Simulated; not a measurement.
Molecular dynamics of BNH5Br (part 1 of 3)

BNH5Br, computed with RKS B3LYP-D4/def2-SVP.

It belongs to a series of runs on one base structure; here: dynamics from the highest image of the converged band.

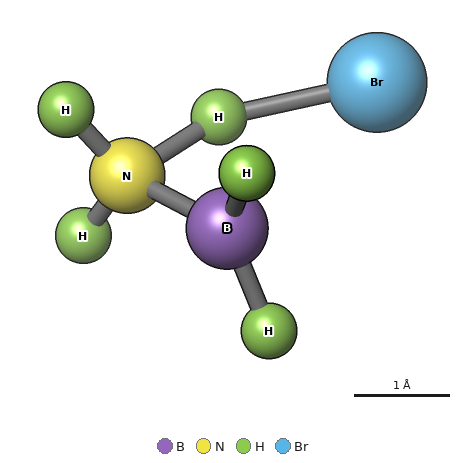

**Figure 1.** The input geometry (ball-and-stick view, seen at a tilt). Bond lengths as drawn: Br–H 1.71 Å, B–H 1.20 Å, B–N 1.49 Å and H–N 1.02 to 1.30 Å.

## Input
```yaml
crystal:
  periodic: [false, false, false]
  atoms:
    - { symbol: B, position_ang: [0.002556, -0.030636, 0.259956] }
    - { symbol: "N", position_ang: [-0.009198, 0.056357, 1.750237] }
    - { symbol: H, position_ang: [-0.811183, -0.321727, 2.252918] }
    - { symbol: H, position_ang: [0.86323, -0.101311, 2.253205] }
    - { symbol: H, position_ang: [1.067832, -0.018964, -0.285818] }
    - { symbol: H, position_ang: [-1.030611, -0.290064, -0.286043] }
    - { symbol: Br, position_ang: [-0.35041, 2.701301, 0.575714] }
    - { symbol: H, position_ang: [-0.175415, 1.338544, 1.596232] }
basis:
  gaussian: { orbitals: def2-SVP }
hamiltonian:
  xc: b3lyp
  dispersion: d4
md:
  timestep: 0.5
  n_steps: 200
  ensemble: nve
  temperature: 100.0
  initial_velocities: maxwell_boltzmann
  seed: 3601
```

Launch command:
```bash
dft run input.yaml --threads 2 --pin off --max-ram 3072MiB --backend cpu --events-out ev --progress --plain --runs-dir out
```

## What the program printed
```
Engine: dft, aarch64-unknown-linux-gnu
Functional definition: B3LYP
  parameter a0 = 0.2
  parameter ax = 0.72
  parameter ac = 0.81
  exchange = (1 - a0 - ax)*slater_x + ax*b88_x + a0*exact_x
  correlation = (1 - ac)*vwn_rpa_c + ac*lyp_c
925 factors; integrals over basis functions are off by at most 3.9e-4 eV
mean field evaluation 1: about -72281.4682 eV, gradient 4.3e1 eV
mean field evaluation 2: about -72277.9842 eV, gradient 5.8e1 eV
mean field evaluation 4: about -72285.2586 eV, gradient 2.5e0 eV
mean field evaluation 8: about -72285.2902 eV, gradient 8.0e-2 eV
mean field evaluation 16: about -72285.2902 eV, gradient 3.2e-5 eV
mean field -72285.29022740 eV, -2656.4354191275 hartree, gradient 3.2e-5 eV, S^2 0.000000; 0 other end points of the search recorded, 0 dependent functions left out
the calculation of the forces begins
reference -72285.29045679 eV, -2656.4354275575 hartree; 26, 26 occupied and 59, 59 virtual orbitals, 925 factors
md step     0: t =     0.00 fs  T =   100.0 K  F+E_penalty+E_count = -72285.48807467 eV  E_kin = 0.077556 eV  conserved = -72285.41051867 eV  (25 SCF iters)
these checks for a lower state are left out or cut short: starts, cluster_reference, orbital_swaps, neighbouring_geometries, increment
925 factors; integrals over basis functions are off by at most 3.8e-4 eV
mean field -72285.28766381 eV, -2656.4353249174 hartree, gradient 2.0e-5 eV, S^2 0.000000; 0 other end points of the search recorded, 0 dependent functions left out
the calculation of the forces begins
reference -72285.28789337 eV, -2656.4353333534 hartree; 26, 26 occupied and 59, 59 virtual orbitals, 925 factors
md step     1: t =     0.50 fs  T =    96.8 K  F+E_penalty+E_count = -72285.48553538 eV  E_kin = 0.075053 eV  conserved = -72285.41048220 eV  (30 SCF iters)
[... from here on the SCF iterations and repeated set-up lines of each step are left out, up to the last step ...]
md step     2: t =     1.00 fs  T =    88.2 K  F+E_penalty+E_count = -72285.47876430 eV  E_kin = 0.068399 eV  conserved = -72285.41036509 eV  (30 SCF iters)
md step     3: t =     1.50 fs  T =    76.6 K  F+E_penalty+E_count = -72285.46962613 eV  E_kin = 0.059424 eV  conserved = -72285.41020178 eV  (23 SCF iters)
md step     4: t =     2.00 fs  T =    65.3 K  F+E_penalty+E_count = -72285.46069608 eV  E_kin = 0.050653 eV  conserved = -72285.41004342 eV  (23 SCF iters)
md step     5: t =     2.50 fs  T =    57.4 K  F+E_penalty+E_count = -72285.45445730 eV  E_kin = 0.044516 eV  conserved = -72285.40994180 eV  (24 SCF iters)
md step     6: t =     3.00 fs  T =    54.9 K  F+E_penalty+E_count = -72285.45249907 eV  E_kin = 0.042569 eV  conserved = -72285.40992984 eV  (23 SCF iters)
md step     7: t =     3.50 fs  T =    58.0 K  F+E_penalty+E_count = -72285.45501069 eV  E_kin = 0.045003 eV  conserved = -72285.41000800 eV  (23 SCF iters)
md step     8: t =     4.00 fs  T =    65.3 K  F+E_penalty+E_count = -72285.46077929 eV  E_kin = 0.050636 eV  conserved = -72285.41014300 eV  (24 SCF iters)
md step     9: t =     4.50 fs  T =    74.0 K  F+E_penalty+E_count = -72285.46770457 eV  E_kin = 0.057423 eV  conserved = -72285.41028151 eV  (23 SCF iters)
md step    10: t =     5.00 fs  T =    81.5 K  F+E_penalty+E_count = -72285.47361961 eV  E_kin = 0.063247 eV  conserved = -72285.41037270 eV  (30 SCF iters)
md step    11: t =     5.50 fs  T =    86.0 K  F+E_penalty+E_count = -72285.47707509 eV  E_kin = 0.066686 eV  conserved = -72285.41038886 eV  (30 SCF iters)
md step    12: t =     6.00 fs  T =    87.0 K  F+E_penalty+E_count = -72285.47777245 eV  E_kin = 0.067438 eV  conserved = -72285.41033449 eV  (30 SCF iters)
md step    13: t =     6.50 fs  T =    85.4 K  F+E_penalty+E_count = -72285.47650382 eV  E_kin = 0.066263 eV  conserved = -72285.41024052 eV  (30 SCF iters)
md step    14: t =     7.00 fs  T =    83.2 K  F+E_penalty+E_count = -72285.47468712 eV  E_kin = 0.064540 eV  conserved = -72285.41014714 eV  (30 SCF iters)
md step    15: t =     7.50 fs  T =    82.1 K  F+E_penalty+E_count = -72285.47376136 eV  E_kin = 0.063678 eV  conserved = -72285.41008336 eV  (29 SCF iters)
md step    16: t =     8.00 fs  T =    83.4 K  F+E_penalty+E_count = -72285.47474089 eV  E_kin = 0.064685 eV  conserved = -72285.41005611 eV  (29 SCF iters)
md step    17: t =     8.50 fs  T =    87.7 K  F+E_penalty+E_count = -72285.47809117 eV  E_kin = 0.068035 eV  conserved = -72285.41005577 eV  (28 SCF iters)
md step    18: t =     9.00 fs  T =    95.2 K  F+E_penalty+E_count = -72285.48386986 eV  E_kin = 0.073803 eV  conserved = -72285.41006728 eV  (25 SCF iters)
md step    19: t =     9.50 fs  T =   105.6 K  F+E_penalty+E_count = -72285.49194897 eV  E_kin = 0.081865 eV  conserved = -72285.41008437 eV  (29 SCF iters)
md step    20: t =    10.00 fs  T =   118.6 K  F+E_penalty+E_count = -72285.50212296 eV  E_kin = 0.092011 eV  conserved = -72285.41011163 eV  (29 SCF iters)
md step    21: t =    10.50 fs  T =   133.9 K  F+E_penalty+E_count = -72285.51404259 eV  E_kin = 0.103881 eV  conserved = -72285.41016175 eV  (29 SCF iters)
md step    22: t =    11.00 fs  T =   150.6 K  F+E_penalty+E_count = -72285.52703409 eV  E_kin = 0.116790 eV  conserved = -72285.41024401 eV  (29 SCF iters)
md step    23: t =    11.50 fs  T =   167.1 K  F+E_penalty+E_count = -72285.53995747 eV  E_kin = 0.129601 eV  conserved = -72285.41035665 eV  (30 SCF iters, 3 dispersion substeps)
md step    24: t =    12.00 fs  T =   181.5 K  F+E_penalty+E_count = -72285.55124187 eV  E_kin = 0.140761 eV  conserved = -72285.41048040 eV  (30 SCF iters, 3 dispersion substeps)
md step    25: t =    12.50 fs  T =   191.6 K  F+E_penalty+E_count = -72285.55918267 eV  E_kin = 0.148602 eV  conserved = -72285.41058065 eV  (30 SCF iters, 3 dispersion substeps)
md step    26: t =    13.00 fs  T =   195.8 K  F+E_penalty+E_count = -72285.56246829 eV  E_kin = 0.151851 eV  conserved = -72285.41061684 eV  (30 SCF iters, 3 dispersion substeps)
md step    27: t =    13.50 fs  T =   193.7 K  F+E_penalty+E_count = -72285.56079002 eV  E_kin = 0.150232 eV  conserved = -72285.41055818 eV  (30 SCF iters, 3 dispersion substeps)
md step    28: t =    14.00 fs  T =   186.8 K  F+E_penalty+E_count = -72285.55529237 eV  E_kin = 0.144892 eV  conserved = -72285.41040013 eV  (30 SCF iters, 3 dispersion substeps)
md step    29: t =    14.50 fs  T =   178.5 K  F+E_penalty+E_count = -72285.54860701 eV  E_kin = 0.138429 eV  conserved = -72285.41017769 eV  (29 SCF iters, 3 dispersion substeps)
md step    30: t =    15.00 fs  T =   173.2 K  F+E_penalty+E_count = -72285.54430144 eV  E_kin = 0.134342 eV  conserved = -72285.40995898 eV  (29 SCF iters, 3 dispersion substeps)
md step    31: t =    15.50 fs  T =   175.3 K  F+E_penalty+E_count = -72285.54581778 eV  E_kin = 0.135992 eV  conserved = -72285.40982534 eV  (23 SCF iters, 3 dispersion substeps)
md step    32: t =    16.00 fs  T =   187.5 K  F+E_penalty+E_count = -72285.55523747 eV  E_kin = 0.145402 eV  conserved = -72285.40983549 eV  (23 SCF iters, 3 dispersion substeps)
md step    33: t =    16.50 fs  T =   209.4 K  F+E_penalty+E_count = -72285.57239546 eV  E_kin = 0.162399 eV  conserved = -72285.40999672 eV  (23 SCF iters, 3 dispersion substeps)
md step    34: t =    17.00 fs  T =   237.9 K  F+E_penalty+E_count = -72285.59477829 eV  E_kin = 0.184520 eV  conserved = -72285.41025834 eV  (30 SCF iters, 3 dispersion substeps)
md step    35: t =    17.50 fs  T =   267.9 K  F+E_penalty+E_count = -72285.61830084 eV  E_kin = 0.207767 eV  conserved = -72285.41053363 eV  (30 SCF iters, 3 dispersion substeps)
md step    36: t =    18.00 fs  T =   293.9 K  F+E_penalty+E_count = -72285.63863688 eV  E_kin = 0.227900 eV  conserved = -72285.41073678 eV  (25 SCF iters, 3 dispersion substeps)
md step    37: t =    18.50 fs  T =   311.7 K  F+E_penalty+E_count = -72285.65254593 eV  E_kin = 0.241730 eV  conserved = -72285.41081606 eV  (29 SCF iters, 3 dispersion substeps)
md step    38: t =    19.00 fs  T =   319.7 K  F+E_penalty+E_count = -72285.65870155 eV  E_kin = 0.247938 eV  conserved = -72285.41076368 eV  (30 SCF iters, 3 dispersion substeps)
md step    39: t =    19.50 fs  T =   318.8 K  F+E_penalty+E_count = -72285.65782657 eV  E_kin = 0.247215 eV  conserved = -72285.41061202 eV  (30 SCF iters, 3 dispersion substeps)
md step    40: t =    20.00 fs  T =   311.8 K  F+E_penalty+E_count = -72285.65222235 eV  E_kin = 0.241810 eV  conserved = -72285.41041257 eV  (30 SCF iters, 3 dispersion substeps)
md step    41: t =    20.50 fs  T =   302.7 K  F+E_penalty+E_count = -72285.64497714 eV  E_kin = 0.234760 eV  conserved = -72285.41021705 eV  (30 SCF iters, 3 dispersion substeps)
md step    42: t =    21.00 fs  T =   295.4 K  F+E_penalty+E_count = -72285.63914780 eV  E_kin = 0.229083 eV  conserved = -72285.41006501 eV  (30 SCF iters, 3 dispersion substeps)
md step    43: t =    21.50 fs  T =   292.9 K  F+E_penalty+E_count = -72285.63712772 eV  E_kin = 0.227150 eV  conserved = -72285.40997780 eV  (29 SCF iters, 3 dispersion substeps)
md step    44: t =    22.00 fs  T =   297.0 K  F+E_penalty+E_count = -72285.64030155 eV  E_kin = 0.230343 eV  conserved = -72285.40995828 eV  (24 SCF iters, 3 dispersion substeps)
md step    45: t =    22.50 fs  T =   308.2 K  F+E_penalty+E_count = -72285.64898900 eV  E_kin = 0.238993 eV  conserved = -72285.40999569 eV  (24 SCF iters, 3 dispersion substeps)
md step    46: t =    23.00 fs  T =   325.6 K  F+E_penalty+E_count = -72285.66260923 eV  E_kin = 0.252537 eV  conserved = -72285.41007233 eV  (30 SCF iters, 3 dispersion substeps)
md step    47: t =    23.50 fs  T =   347.9 K  F+E_penalty+E_count = -72285.67996033 eV  E_kin = 0.269790 eV  conserved = -72285.41017047 eV  (28 SCF iters, 3 dispersion substeps)
md step    48: t =    24.00 fs  T =   372.9 K  F+E_penalty+E_count = -72285.69949767 eV  E_kin = 0.289218 eV  conserved = -72285.41027926 eV  (29 SCF iters, 3 dispersion substeps)
md step    49: t =    24.50 fs  T =   398.6 K  F+E_penalty+E_count = -72285.71951432 eV  E_kin = 0.309119 eV  conserved = -72285.41039551 eV  (30 SCF iters, 3 dispersion substeps)
md step    50: t =    25.00 fs  T =   422.5 K  F+E_penalty+E_count = -72285.73820515 eV  E_kin = 0.327686 eV  conserved = -72285.41051898 eV  (30 SCF iters, 3 dispersion substeps)
md step    51: t =    25.50 fs  T =   442.3 K  F+E_penalty+E_count = -72285.75369638 eV  E_kin = 0.343056 eV  conserved = -72285.41064038 eV  (29 SCF iters, 3 dispersion substeps)
md step    52: t =    26.00 fs  T =   455.8 K  F+E_penalty+E_count = -72285.76420099 eV  E_kin = 0.353465 eV  conserved = -72285.41073573 eV  (30 SCF iters, 3 dispersion substeps)
md step    53: t =    26.50 fs  T =   461.1 K  F+E_penalty+E_count = -72285.76840029 eV  E_kin = 0.357632 eV  conserved = -72285.41076859 eV  (30 SCF iters, 3 dispersion substeps)
md step    54: t =    27.00 fs  T =   458.1 K  F+E_penalty+E_count = -72285.76599291 eV  E_kin = 0.355287 eV  conserved = -72285.41070622 eV  (26 SCF iters, 3 dispersion substeps)
md step    55: t =    27.50 fs  T =   448.2 K  F+E_penalty+E_count = -72285.75816174 eV  E_kin = 0.347620 eV  conserved = -72285.41054200 eV  (30 SCF iters, 3 dispersion substeps)
md step    56: t =    28.00 fs  T =   435.0 K  F+E_penalty+E_count = -72285.74764307 eV  E_kin = 0.337335 eV  conserved = -72285.41030758 eV  (30 SCF iters, 3 dispersion substeps)
md step    57: t =    28.50 fs  T =   423.1 K  F+E_penalty+E_count = -72285.73820946 eV  E_kin = 0.328140 eV  conserved = -72285.41006979 eV  (30 SCF iters, 3 dispersion substeps)
md step    58: t =    29.00 fs  T =   417.4 K  F+E_penalty+E_count = -72285.73362263 eV  E_kin = 0.323713 eV  conserved = -72285.40990949 eV  (30 SCF iters, 3 dispersion substeps)
md step    59: t =    29.50 fs  T =   421.0 K  F+E_penalty+E_count = -72285.73638763 eV  E_kin = 0.326499 eV  conserved = -72285.40988857 eV  (22 SCF iters, 3 dispersion substeps)
md step    60: t =    30.00 fs  T =   434.3 K  F+E_penalty+E_count = -72285.74681096 eV  E_kin = 0.336791 eV  conserved = -72285.41002006 eV  (22 SCF iters, 3 dispersion substeps)
md step    61: t =    30.50 fs  T =   454.6 K  F+E_penalty+E_count = -72285.76280898 eV  E_kin = 0.352550 eV  conserved = -72285.41025891 eV  (30 SCF iters, 3 dispersion substeps)
md step    62: t =    31.00 fs  T =   477.2 K  F+E_penalty+E_count = -72285.78059919 eV  E_kin = 0.370078 eV  conserved = -72285.41052147 eV  (30 SCF iters, 3 dispersion substeps)
md step    63: t =    31.50 fs  T =   496.8 K  F+E_penalty+E_count = -72285.79599075 eV  E_kin = 0.385271 eV  conserved = -72285.41072019 eV  (29 SCF iters, 3 dispersion substeps)
md step    64: t =    32.00 fs  T =   509.2 K  F+E_penalty+E_count = -72285.80574188 eV  E_kin = 0.394945 eV  conserved = -72285.41079698 eV  (29 SCF iters, 3 dispersion substeps)
md step    65: t =    32.50 fs  T =   512.9 K  F+E_penalty+E_count = -72285.80848716 eV  E_kin = 0.397750 eV  conserved = -72285.41073734 eV  (30 SCF iters, 3 dispersion substeps)
md step    66: t =    33.00 fs  T =   508.6 K  F+E_penalty+E_count = -72285.80499257 eV  E_kin = 0.394424 eV  conserved = -72285.41056849 eV  (30 SCF iters, 3 dispersion substeps)
md step    67: t =    33.50 fs  T =   499.5 K  F+E_penalty+E_count = -72285.79775853 eV  E_kin = 0.387413 eV  conserved = -72285.41034571 eV  (29 SCF iters, 3 dispersion substeps)
md step    68: t =    34.00 fs  T =   490.0 K  F+E_penalty+E_count = -72285.79017249 eV  E_kin = 0.380039 eV  conserved = -72285.41013306 eV  (30 SCF iters, 3 dispersion substeps)
md step    69: t =    34.50 fs  T =   484.2 K  F+E_penalty+E_count = -72285.78550606 eV  E_kin = 0.375521 eV  conserved = -72285.40998477 eV  (30 SCF iters, 3 dispersion substeps)
md step    70: t =    35.00 fs  T =   485.0 K  F+E_penalty+E_count = -72285.78606561 eV  E_kin = 0.376137 eV  conserved = -72285.40992813 eV  (23 SCF iters, 3 dispersion substeps)
md step    71: t =    35.50 fs  T =   493.6 K  F+E_penalty+E_count = -72285.79274699 eV  E_kin = 0.382787 eV  conserved = -72285.40996013 eV  (22 SCF iters, 3 dispersion substeps)
md step    72: t =    36.00 fs  T =   509.3 K  F+E_penalty+E_count = -72285.80506635 eV  E_kin = 0.395011 eV  conserved = -72285.41005497 eV  (23 SCF iters, 3 dispersion substeps)
md step    73: t =    36.50 fs  T =   530.4 K  F+E_penalty+E_count = -72285.82154747 eV  E_kin = 0.411367 eV  conserved = -72285.41018032 eV  (26 SCF iters, 3 dispersion substeps)
md step    74: t =    37.00 fs  T =   554.3 K  F+E_penalty+E_count = -72285.84022458 eV  E_kin = 0.429914 eV  conserved = -72285.41031062 eV  (24 SCF iters, 3 dispersion substeps)
md step    75: t =    37.50 fs  T =   578.4 K  F+E_penalty+E_count = -72285.85905225 eV  E_kin = 0.448620 eV  conserved = -72285.41043210 eV  (30 SCF iters, 3 dispersion substeps)
md step    76: t =    38.00 fs  T =   600.3 K  F+E_penalty+E_count = -72285.87614295 eV  E_kin = 0.465605 eV  conserved = -72285.41053840 eV  (30 SCF iters, 3 dispersion substeps)
md step    77: t =    38.50 fs  T =   618.0 K  F+E_penalty+E_count = -72285.88988555 eV  E_kin = 0.479262 eV  conserved = -72285.41062347 eV  (30 SCF iters, 3 dispersion substeps)
md step    78: t =    39.00 fs  T =   629.7 K  F+E_penalty+E_count = -72285.89905072 eV  E_kin = 0.488374 eV  conserved = -72285.41067643 eV  (29 SCF iters, 3 dispersion substeps)
md step    79: t =    39.50 fs  T =   634.7 K  F+E_penalty+E_count = -72285.90295949 eV  E_kin = 0.492278 eV  conserved = -72285.41068179 eV  (29 SCF iters, 3 dispersion substeps)
md step    80: t =    40.00 fs  T =   633.2 K  F+E_penalty+E_count = -72285.90171222 eV  E_kin = 0.491088 eV  conserved = -72285.41062458 eV  (30 SCF iters, 3 dispersion substeps)
md step    81: t =    40.50 fs  T =   626.5 K  F+E_penalty+E_count = -72285.89639535 eV  E_kin = 0.485895 eV  conserved = -72285.41050057 eV  (30 SCF iters, 3 dispersion substeps)
md step    82: t =    41.00 fs  T =   617.4 K  F+E_penalty+E_count = -72285.88911981 eV  E_kin = 0.478795 eV  conserved = -72285.41032508 eV  (29 SCF iters, 3 dispersion substeps)
md step    83: t =    41.50 fs  T =   609.4 K  F+E_penalty+E_count = -72285.88274505 eV  E_kin = 0.472605 eV  conserved = -72285.41013985 eV  (30 SCF iters, 3 dispersion substeps)
md step    84: t =    42.00 fs  T =   606.3 K  F+E_penalty+E_count = -72285.88021457 eV  E_kin = 0.470210 eV  conserved = -72285.41000493 eV  (30 SCF iters, 3 dispersion substeps)
md step    85: t =    42.50 fs  T =   610.7 K  F+E_penalty+E_count = -72285.88363028 eV  E_kin = 0.473654 eV  conserved = -72285.40997581 eV  (22 SCF iters, 3 dispersion substeps)
md step    86: t =    43.00 fs  T =   623.2 K  F+E_penalty+E_count = -72285.89341350 eV  E_kin = 0.483339 eV  conserved = -72285.41007430 eV  (23 SCF iters, 3 dispersion substeps)
md step    87: t =    43.50 fs  T =   641.7 K  F+E_penalty+E_count = -72285.90797823 eV  E_kin = 0.497705 eV  conserved = -72285.41027343 eV  (30 SCF iters, 3 dispersion substeps)
md step    88: t =    44.00 fs  T =   662.3 K  F+E_penalty+E_count = -72285.92414809 eV  E_kin = 0.513642 eV  conserved = -72285.41050604 eV  (30 SCF iters, 3 dispersion substeps)
md step    89: t =    44.50 fs  T =   680.1 K  F+E_penalty+E_count = -72285.93818899 eV  E_kin = 0.527496 eV  conserved = -72285.41069286 eV  (30 SCF iters, 3 dispersion substeps)
md step    90: t =    45.00 fs  T =   691.5 K  F+E_penalty+E_count = -72285.94703818 eV  E_kin = 0.536264 eV  conserved = -72285.41077401 eV  (30 SCF iters, 3 dispersion substeps)
md step    91: t =    45.50 fs  T =   694.4 K  F+E_penalty+E_count = -72285.94925304 eV  E_kin = 0.538525 eV  conserved = -72285.41072816 eV  (30 SCF iters, 3 dispersion substeps)
md step    92: t =    46.00 fs  T =   689.6 K  F+E_penalty+E_count = -72285.94537150 eV  E_kin = 0.534796 eV  conserved = -72285.41057526 eV  (26 SCF iters, 3 dispersion substeps)
md step    93: t =    46.50 fs  T =   679.9 K  F+E_penalty+E_count = -72285.93763133 eV  E_kin = 0.527266 eV  conserved = -72285.41036510 eV  (30 SCF iters, 3 dispersion substeps)
md step    94: t =    47.00 fs  T =   669.3 K  F+E_penalty+E_count = -72285.92921821 eV  E_kin = 0.519061 eV  conserved = -72285.41015718 eV  (28 SCF iters, 3 dispersion substeps)
md step    95: t =    47.50 fs  T =   661.9 K  F+E_penalty+E_count = -72285.92333690 eV  E_kin = 0.513334 eV  conserved = -72285.41000304 eV  (30 SCF iters, 3 dispersion substeps)
md step    96: t =    48.00 fs  T =   660.8 K  F+E_penalty+E_count = -72285.92239170 eV  E_kin = 0.512458 eV  conserved = -72285.40993411 eV  (23 SCF iters, 3 dispersion substeps)
md step    97: t =    48.50 fs  T =   667.3 K  F+E_penalty+E_count = -72285.92747420 eV  E_kin = 0.517516 eV  conserved = -72285.40995771 eV  (23 SCF iters, 3 dispersion substeps)
md step    98: t =    49.00 fs  T =   681.0 K  F+E_penalty+E_count = -72285.93822834 eV  E_kin = 0.528168 eV  conserved = -72285.41006006 eV  (22 SCF iters, 3 dispersion substeps)
md step    99: t =    49.50 fs  T =   699.9 K  F+E_penalty+E_count = -72285.95305386 eV  E_kin = 0.542841 eV  conserved = -72285.41021328 eV  (23 SCF iters, 3 dispersion substeps)
md step   100: t =    50.00 fs  T =   721.0 K  F+E_penalty+E_count = -72285.96954595 eV  E_kin = 0.559163 eV  conserved = -72285.41038267 eV  (30 SCF iters, 3 dispersion substeps)
md step   101: t =    50.50 fs  T =   740.8 K  F+E_penalty+E_count = -72285.98504846 eV  E_kin = 0.574514 eV  conserved = -72285.41053428 eV  (30 SCF iters, 3 dispersion substeps)
md step   102: t =    51.00 fs  T =   756.3 K  F+E_penalty+E_count = -72285.99719591 eV  E_kin = 0.586554 eV  conserved = -72285.41064213 eV  (30 SCF iters, 3 dispersion substeps)
md step   103: t =    51.50 fs  T =   765.4 K  F+E_penalty+E_count = -72286.00432873 eV  E_kin = 0.593635 eV  conserved = -72285.41069326 eV  (30 SCF iters, 3 dispersion substeps)
md step   104: t =    52.00 fs  T =   767.2 K  F+E_penalty+E_count = -72286.00570333 eV  E_kin = 0.595016 eV  conserved = -72285.41068772 eV  (30 SCF iters, 3 dispersion substeps)
```

The B3LYP-D4/def2-SVP dynamics run behind this (8 atoms in its input) needed 5.1 min on 2 threads of Arm Neoverse V2, with a peak memory of 0.17 GiB. The host was shared with other jobs. The program was a development build.
